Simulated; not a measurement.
# Simulated STM of Al(111)-c(4x2)-Si, fcc site, part 3 of 3

What would an STM show on Al(111)-c(4x2)-Si, fcc site at several biases?

Plane-wave DFT, PBE-D3(BJ), built-in PAW (the session's first sound run).

So far, work function, upper face (eV): step 2 (relaxation) 4.77; step 3 (images and spectra) 4.75.

## (4) Another functional: hamiltonian.xc = "r2scan"

This step: plane-wave DFT, r2SCAN, built-in PAW; Tersoff-Hamann images, but for the change named below.

The geometry is kept and the functional is r2SCAN; other changes against the main runs: but for the change named below files, cutoff 420 → 500 and no dispersion term, which doesn't act on the electrons.

input.yaml reads:

```yaml
crystal:
  lattice:
    - [5.7275649276, 0.0, 0.0]
    - [0.0, 4.9602167291, 0.0]
    - [0.0, 0.0, 25.7071254804]
  atoms:
    - { symbol: Al, position: [0.0, 0.0, 0.3306476256] }
    - { symbol: Al, position: [0.25, 0.5, 0.3306476256] }
    - { symbol: Al, position: [0.5, 0.0, 0.3306476256] }
    - { symbol: Al, position: [0.75, 0.5, 0.3306476256] }
    - { symbol: Al, position: [0.0, 0.66666667, 0.4216056205] }
    - { symbol: Al, position: [0.25, 0.16666667, 0.4216056205] }
    - { symbol: Al, position: [0.5, 0.66666667, 0.4216056205] }
    - { symbol: Al, position: [0.75, 0.16666667, 0.4216056205] }
    - { symbol: Al, position: [0.0020827055, 0.3333050532, 0.5086631924] }
    - { symbol: Al, position: [0.25, 0.8323818038, 0.509560023] }
    - { symbol: Al, position: [0.4979172945, 0.3333050532, 0.5086631924] }
    - { symbol: Al, position: [0.75, 0.831678583, 0.5073873522] }
    - { symbol: Al, position: [-0.0119182968, -0.008632162, 0.5980192186] }
    - { symbol: Al, position: [0.25, 0.511086913, 0.5997854705] }
    - { symbol: Al, position: [0.5119182968, -0.008632162, 0.5980192186] }
    - { symbol: Al, position: [0.75, 0.4978618354, 0.5954753523] }
    - { symbol: Si, position: [0.25, 0.1545427135, 0.6670460463] }
kpoints:
  mp_grid: { grid: [10, 12, 1] }
hamiltonian:
  xc: r2scan
scf:
  occupations: { method: fermi_dirac, width: 0.05 }
  convergence: { dr2_threshold: 1.0e-09 }
  n_extra_bands: 33
efield:
  axis: 3
  dipole_correction: true
  ramp_position: 0.97
  ramp_width: 0.06
output:
  band_densities: [{ e_range: [-1.0, 0] }, { e_range: [0, 1.0] }]
  write_potential: true
  write_density: true
  volumetric_format: npy
```

On the command line:

```console
$ dft run input.yaml --threads 2 --pin off --max-ram 3072MiB --backend cpu --events-out ev --progress --plain --runs-dir out
```

Numbers of over 12 decimals in the logs are rounded to 6 here.

The program printed:

```text
[...]
Crystal: 17 atoms, lattice volume = 730.338 Å³
Basis set: ecut = 500 eV, 18503 PW (Γ), exchange–correlation on 180×160×768 points (64 copies of the dense FFT grid, shifted against one another)
Bands: 59, of which v1, the nominal top of the filled ones, is band 26 counted from 1 (25 counted from 0)
Symmetry: 2 space group operations
[...]
k-points: 42 of 120 (time reversal used)
[...]
SCF iter   1: F=—  HF=-9281.391870 eV  |F-HF|=—  |Δ(HF+E_count)|=         —  Δρ=2.69e-3  dr2=4.92e-1  dr2_τ=7.00e-2  ethr=1.77e-3  p=-0.118 e·Å  D=-2.92e-2 V/Å  ΔV_dip=0.75 eV  dr2_dipole=2.66e-1  V_vac-E_F(+/−)=4.68/3.92 eV  ⟨swp⟩=7.4  Hψ=13213  notcnv=0  defer=698
[...]
SCF iter  10: F=-9281.489677 eV  HF=-9281.489677 eV  |F-HF|=5.28e-11  |Δ(HF+E_count)|=  2.76e-10  Δρ=3.68e-8  dr2=1.77e-11  dr2_τ=9.54e-14  ethr=1.00e-12  p=-0.152 e·Å  D=-3.77e-2 V/Å  ΔV_dip=0.97 eV  dr2_dipole=9.92e-13  V_vac-E_F(+/−)=4.88/3.91 eV  ⟨swp⟩=4.0  Hψ=7685  notcnv=0
SCF 1 converged in 10 iterations: F = -9281.489677 eV  dr2 = 1.77e-11
[...]
WARN: The input density's exchange-correlation potential varies sharply where the density is thin. Do not read a vacuum level from v_tot or v_xc, or from such a field of the output density. On a cell that repeats whose density bears no net charge and no dipole along the vacuum's axis use v_es (v_loc + v_h of the components); under efield.dipole_correction with no amplitude use v_es + v_field, which holds any external [...]
SCF converged after 10 iterations
an eigenvalue changed by more than its tolerance at an iteration that met the thresholds in force, so the SCF went on 1 time: the last check found none over its tolerance
Free energy (F): -9281.489677 eV
[...]
Internal energy: -9281.429509 eV  (E = F + TS)
E sigma→0 (E₀):  -9281.459593 eV
Entropy (-TS):   -0.060168 eV (-3.539 meV/atom)
Fermi energy:    0.387950 eV
Dipole field:    D = -0.037695 V/Å  (p = -0.152140 e·Å, saw-weighted, corrected)
Work function:   Φ+ = 4.8778 eV   Φ− = 3.9087 eV
[...]
--- Band table (eV; the first three rows and the last of 42) ---
  k-point 0: bands = [... 22 lower, -0.6037, -0.3872, -0.3416, -0.0424, 0.1881, 0.4006, 0.5912, 0.6388, ... 29 higher]
  k-point 1: bands = [... 22 lower, -0.9333, -0.4346, -0.2377, 0.2148, 0.2698, 0.4421, 0.6741, 0.7155, ... 29 higher]
  k-point 2: bands = [... 22 lower, -1.1344, -0.7878, -0.3295, 0.0980, 0.2442, 0.4936, 0.7586, 0.8504, ... 29 higher]
  k-point 41: bands = [... 22 lower, 0.4643, 0.6385, 0.7080, 1.0327, 1.2441, 1.8656, 1.9123, 1.9969, ... 29 higher]
--- Band densities, each state counted as filled ---
  window                                       electrons  max residual (eV)  cut levels
  e_range: [-1, 0]                              6.350000             1.2e-6           0
  e_range: [0, 1]                               7.566667             4.1e-4           0
```

Wall time 88 s (2 threads of AMD EPYC 9R45, shared host); peak memory 2.7 GiB.

This step gave:

| Quantity | Value |
| --- | --- |
| energy at zero smearing | -9281.4596 eV |
| work function, upper face | 4.878 eV |
| work function, lower face | 3.909 eV |
| dipole along the normal | -0.1521 e·Å |
| decay constant at -1 V | 1.301 Å⁻¹ |
| decay constant at +1 V | 1.183 Å⁻¹ |
| step between the vacuum levels | 0.9690 eV |

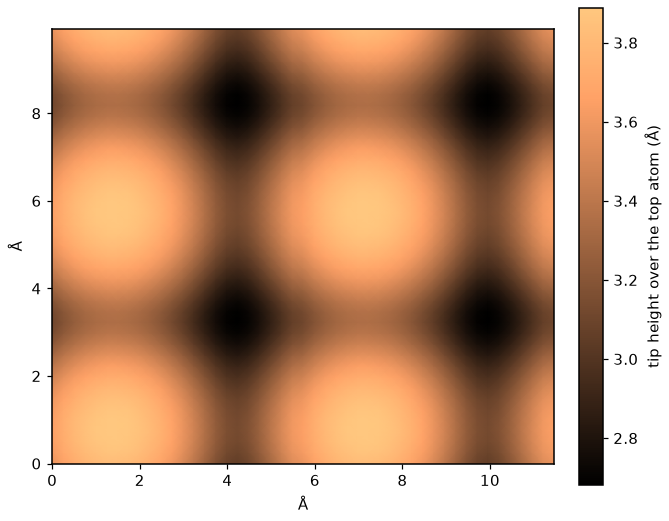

Tip height over the top atom over a1 and a2. Constant current at the density 1.449e-05 e/Å^3, sample bias -1 V. The cell is repeated, with its origin at the lower left corner.

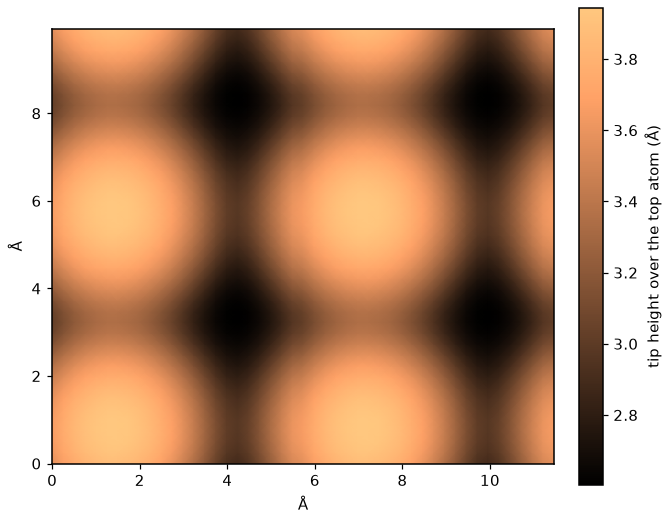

Tip height over the top atom over a1 and a2. Constant current at the density 3.371e-05 e/Å^3, sample bias +1 V. The cell is repeated, with its origin at the lower left corner.

The work function comes to 4.88 eV, +0.13 eV from the first level.

## (5) Another functional: hamiltonian.xc = "rpbe"

This step: plane-wave DFT, RPBE, built-in PAW; Tersoff-Hamann images, but for the change named below.

The geometry is kept and the functional is RPBE; other changes against the main runs: but for the change named below files and no dispersion term, which doesn't act on the electrons.

input.yaml, as its differences from that of step 4:

```diff
@@ -26,3 +26,3 @@
 hamiltonian:
-  xc: r2scan
+  xc: rpbe
 scf:
```

The program printed:

```text
[...]
Crystal: 17 atoms, lattice volume = 730.338 Å³
Basis set: ecut = 420 eV, 14347 PW (Γ)
Bands: 59, of which v1, the nominal top of the filled ones, is band 26 counted from 1 (25 counted from 0)
Symmetry: 2 space group operations
[...]
k-points: 42 of 120 (time reversal used)
[...]
SCF iter   1: F=—  HF=-9282.631491 eV  |F-HF|=—  |Δ(HF+E_count)|=         —  Δρ=1.97e-3  dr2=3.25e-1  ethr=1.77e-3  p=-0.118 e·Å  D=-2.92e-2 V/Å  ΔV_dip=0.75 eV  dr2_dipole=1.72e-1  V_vac-E_F(+/−)=4.60/3.85 eV  ⟨swp⟩=8.1  Hψ=13264  notcnv=0  defer=681
[...]
SCF iter   9: F=-9282.616648 eV  HF=-9282.616648 eV  |F-HF|=1.58e-10  |Δ(HF+E_count)|=   1.67e-9  Δρ=9.93e-8  dr2=1.63e-10  ethr=1.92e-12  p=-0.141 e·Å  D=-3.50e-2 V/Å  ΔV_dip=0.90 eV  dr2_dipole=6.50e-13  V_vac-E_F(+/−)=4.70/3.80 eV  ⟨swp⟩=23.7  Hψ=17938  notcnv=0
SCF 1 converged in 9 iterations: F = -9282.616648 eV  dr2 = 1.63e-10
[...]
SCF converged after 9 iterations
Free energy (F): -9282.616648 eV
[...]
Internal energy: -9282.551564 eV  (E = F + TS)
E sigma→0 (E₀):  -9282.584106 eV
Entropy (-TS):   -0.065085 eV (-3.829 meV/atom)
Fermi energy:    0.504978 eV
Dipole field:    D = -0.035040 V/Å  (p = -0.141423 e·Å, saw-weighted, corrected)
Work function:   Φ+ = 4.7036 eV   Φ− = 3.8028 eV
[...]
--- Band table (eV; the first three rows and the last of 42) ---
  k-point 0: bands = [... 22 lower, -0.4083, -0.2350, -0.2022, 0.1313, 0.2921, 0.5077, 0.6799, 0.7501, ... 29 higher]
  k-point 1: bands = [... 22 lower, -0.7671, -0.2509, -0.0905, 0.3634, 0.3876, 0.5488, 0.7509, 0.7953, ... 29 higher]
  k-point 2: bands = [... 22 lower, -0.9331, -0.6389, -0.1868, 0.2253, 0.3577, 0.6007, 0.8679, 0.9574, ... 29 higher]
  k-point 41: bands = [... 22 lower, 0.5860, 0.7464, 0.8082, 1.1156, 1.3137, 1.8964, 1.9436, 1.9998, ... 29 higher]
--- Band densities, each state counted as filled ---
  window                                       electrons  max residual (eV)  cut levels
  e_range: [-1, 0]                              6.683333             5.7e-6           0
  e_range: [0, 1]                               8.200000             5.0e-4           0
```

Wall time 36 s (2 threads); peak memory 2.3 GiB; 71 s of CPU time.

Numbers from this step:

| Item | Value |
| --- | --- |
| energy at zero smearing | -9282.5841 eV |
| work function, upper face | 4.704 eV |
| work function, lower face | 3.803 eV |
| dipole along the normal | -0.1414 e·Å |
| decay constant at -1 V | 1.247 Å⁻¹ |
| decay constant at +1 V | 1.128 Å⁻¹ |
| step between the vacuum levels | 0.9008 eV |

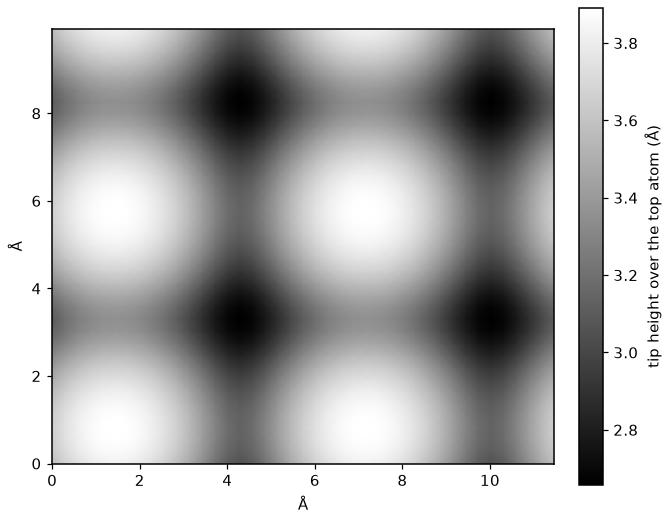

Tip height over the top atom over a1 and a2. Constant current at the density 2.050e-05 e/Å^3, sample bias -1 V. The cell is repeated, with its origin at the lower left corner.

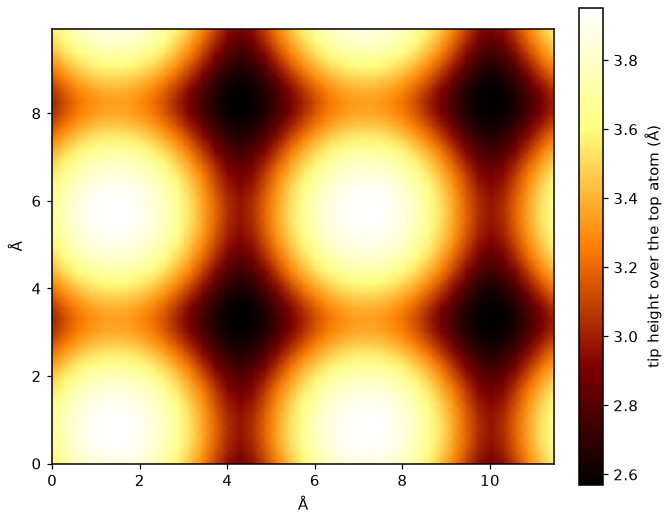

Tip height over the top atom over a1 and a2. Constant current at the density 5.129e-05 e/Å^3, sample bias +1 V. The cell is repeated, with its origin at the lower left corner.

The work function comes to 4.70 eV, -0.05 eV from the first level.

## (6) The same run with other settings

This step: plane-wave DFT, PBE-D3(BJ), built-in PAW; Tersoff-Hamann images.

A run with a changed input: it repeats the earlier run that gave the images with kpoints.mp_grid.grid from [10, 12, 1] to [3, 3, 1]; its output block differs too.

input.yaml, as its differences from that of step 5:

```diff
@@ -24,5 +24,6 @@
 kpoints:
-  mp_grid: { grid: [10, 12, 1] }
+  mp_grid: { grid: [3, 3, 1] }
 hamiltonian:
-  xc: rpbe
+  xc: pbe
+  dispersion: d3bj
 scf:
```

The program printed:

```text
[...]
Crystal: 17 atoms, lattice volume = 730.338 Å³
Basis set: ecut = 420 eV, 14347 PW (Γ)
Bands: 59, of which v1, the nominal top of the filled ones, is band 26 counted from 1 (25 counted from 0)
Symmetry: 2 space group operations
[...]
k-points: 4 of 9 (time reversal used)
[...]
SCF iter   1: F=—  HF=-9236.720434 eV  |F-HF|=—  |Δ(HF+E_count)|=         —  Δρ=2.52e-3  dr2=6.97e-1  ethr=1.77e-3  p=-0.118 e·Å  D=-2.92e-2 V/Å  ΔV_dip=0.75 eV  dr2_dipole=2.33e-1  V_vac-E_F(+/−)=4.68/3.92 eV  ⟨swp⟩=8.0  Hψ=1287  notcnv=0  defer=68
[...]
SCF iter  11: F=-9236.667571 eV  HF=-9236.667571 eV  |F-HF|=2.80e-10  |Δ(HF+E_count)|=  2.93e-10  Δρ=1.03e-7  dr2=4.10e-10  ethr=1.92e-12  p=-0.143 e·Å  D=-3.55e-2 V/Å  ΔV_dip=0.91 eV  dr2_dipole=1.05e-10  V_vac-E_F(+/−)=4.80/3.89 eV  ⟨swp⟩=22.0  Hψ=1616  notcnv=0
SCF 1 converged in 11 iterations: F = -9236.667571 eV  dr2 = 4.10e-10
[...]
SCF converged after 11 iterations
Free energy (F): -9236.667571 eV
[...]
Internal energy: -9236.627867 eV  (E = F + TS)
E sigma→0 (E₀):  -9236.647719 eV
Entropy (-TS):   -0.039703 eV (-2.335 meV/atom)
Fermi energy:    0.418665 eV
Dipole field:    D = -0.035515 V/Å  (p = -0.143343 e·Å, saw-weighted, corrected)
Work function:   Φ+ = 4.8029 eV   Φ− = 3.8899 eV
[...]
--- Band table (eV) ---
  k-point 0: bands = [... 22 lower, -0.4642, -0.3140, -0.2793, 0.0338, 0.1743, 0.4073, 0.5414, 0.5957, ... 29 higher]
  k-point 1: bands = [... 22 lower, -0.7931, -0.7188, -0.4477, -0.1581, 0.4686, 0.7380, 0.9487, 1.0940, ... 29 higher]
  k-point 2: bands = [... 22 lower, -1.1103, -0.5729, -0.4568, -0.2412, 0.2275, 0.6472, 0.7357, 1.0905, ... 29 higher]
  k-point 3: bands = [... 22 lower, -0.1368, 0.0718, 0.2685, 0.7170, 0.7757, 1.1287, 1.3168, 1.5359, ... 29 higher]
--- Band densities, each state counted as filled ---
  window                                       electrons  max residual (eV)  cut levels
  e_range: [-1, 0]                              7.777778             6.3e-6           0
  e_range: [0, 1]                               8.222222             4.7e-4           0
```

It took 4.3 s on 2 threads; peak memory 0.93 GiB.

```csv
quantity,this run,earlier run,difference
"work function, upper face (eV)",4.803,4.750,0.053
"work function, lower face (eV)",3.890,3.879,0.011
dipole along the normal (e·Å),-0.1433,-0.1368,-0.0066
decay constant at -1 V (Å⁻¹),1.250,1.257,-0.0071
"corrugation at -1 V, setpoint from 3.5 Å (Å)",1.348,1.238,0.11
decay constant at +1 V (Å⁻¹),1.136,1.140,-0.0034
"corrugation at +1 V, setpoint from 3.5 Å (Å)",1.456,1.380,0.076
```

What moves beyond 0.01 in its unit (for the dipole 0.5 % and 5e-5 e·Å, for corrugations under 0.1 Å a tenth of their size): corrugation at -1 V, setpoint from 3.5 Å (+0.11 Å), dipole along the normal (-0.00655 e·Å), corrugation at +1 V, setpoint from 3.5 Å (+0.0762 Å), work function, upper face (+0.0528 eV) and work function, lower face (+0.0111 eV).

The change shows in the results, which are not taken further.

## (7) The same run with other settings

An input spoilt on purpose, to show how the run answers: it repeats the earlier run that gave the images with efield.ramp_width from 0.06 to 0.9, and scf.max_iter set to 100; its output block differs too.

input.yaml, as its differences from that of step 6:

```diff
@@ -24,3 +24,3 @@
 kpoints:
-  mp_grid: { grid: [3, 3, 1] }
+  mp_grid: { grid: [10, 12, 1] }
 hamiltonian:
@@ -32,2 +32,3 @@
   n_extra_bands: 33
+  max_iter: 100
 efield:
@@ -36,3 +37,3 @@
   ramp_position: 0.97
-  ramp_width: 0.06
+  ramp_width: 0.9
 output:
```

The program printed:

```text
scf.n_extra_bands = 33 over 26 filled bands (N_el = 52.0): the run solves 59 bands
Engine: dft, x86_64-unknown-linux-gnu
Pseudopotentials: kind: paw
Pseudopotential: Al, paw, valence charge 3, recommended cutoff 420 eV (normal), Al.paw
Pseudopotential: Si, paw, valence charge 4, recommended cutoff 420 eV (normal), Si.paw
Functional definition: PBE
  parameter kappa = 0.804
  parameter beta = 0.066725
  exchange = pbe_x(kappa = kappa, mu = beta*pi^2/3)
  correlation = pbe_c(beta = beta)
Crystal: 17 atoms, lattice volume = 730.338 Å³
Basis set: ecut = 420 eV, 14347 PW (Γ)
Bands: 59, of which v1, the nominal top of the filled ones, is band 26 counted from 1 (25 counted from 0)
Symmetry: 2 space group operations
Space group: Pm (ITA 6), of the structure as read, at distance tolerance 9.0e-5 Å
k-points: 42 of 120 (time reversal used)
Non-local potential: Al, projectors of the file, l = 0: 2, l = 1: 2, l = 2: 1
Non-local potential: Si, projectors of the file, l = 0: 2, l = 1: 2, l = 2: 2
PAW form: soft (Blöchl's): semilocal exchange-correlation on the pseudo side does not see the compensation charge
PAW one-centre angular grid: Al, 110 points (default); XC on 64 Gauss nodes
PAW one-centre angular grid: Si, 110 points (default); XC on 64 Gauss nodes
Initial density: superposition of atomic densities (neutral atoms: chi_scale 0, normalization atom), corrected by the library's trained network
Initial wavefunctions: pseudopotential atomic-orbital guess
Functional: x = pbe(κ = 0.804, μ = 0.219515), c = pbe(β = 0.066725)
Error: efield: ion 0 (Al) at fractional coordinate 0.3306 along the field axis lies inside the sawtooth ramp with 2 of the planes that the density is read on at each end, [0.9589, 0.8811] — the ramp must sit in vacuum (an ion there feels the fictitious reversed slope); set or move the ramp (efield.ramp_position / ramp_width) or move the geometry
```

Wall time 0.37 s (2 threads); peak memory 0.95 GiB.

The input was rejected at the start.

The program's message: “Error: efield: ion 0 (Al) at fractional coordinate 0.3306 along the field axis lies inside the sawtooth ramp with 2 of the planes that the density is read on at each end, [0.9589, 0.8811] — the ramp m …”

The fault put into the input: a ramp so wide that it reaches the atoms.

## (8) Outcome

```json
{
 "work function": "4.75 eV",
 "filled states, sample bias -0.3 V, setpoint the mean density at 3.5 Å": "corrugation 1.1 Å, highest over Si",
 "filled states, sample bias -1 V, setpoint the mean density at 3.5 Å": "corrugation 1.2 Å, highest over Si",
 "filled states, sample bias -2 V, setpoint the mean density at 3.5 Å": "corrugation 1.4 Å, highest over Si",
 "empty states, sample bias +0.3 V, setpoint the mean density at 3.5 Å": "corrugation 1.6 Å, highest over Si",
 "empty states, sample bias +1 V, setpoint the mean density at 3.5 Å": "corrugation 1.4 Å, highest over Si",
 "empty states, sample bias +2 V, setpoint the mean density at 3.5 Å": "corrugation 1.1 Å, highest over Si"
}
```

In words: The bright spots lie over Si in the filled states and over Si in the empty states, with corrugations from 1.1 to 1.6 Å. Between 3 and 5 Å the density falls as exp(−2κz) with κ from 1.07 to 1.30 Å⁻¹, so the current drops by a factor of 8.5 to 14 per ångström. The Tersoff-Hamann model takes an s-wave tip and leaves out forces between tip and sample. The in-plane cell was held at the value typed in, not relaxed.

[Logs are printed without paths, hosts, clocks, repeated set-up lines and the standing remarks that a program may print on its own settings, such as how far it seeks lower states.]

[Hosts, paths, dates, database ids (printed as entryN), source tags and the programs' standing remarks are cut or masked in the printed files.]
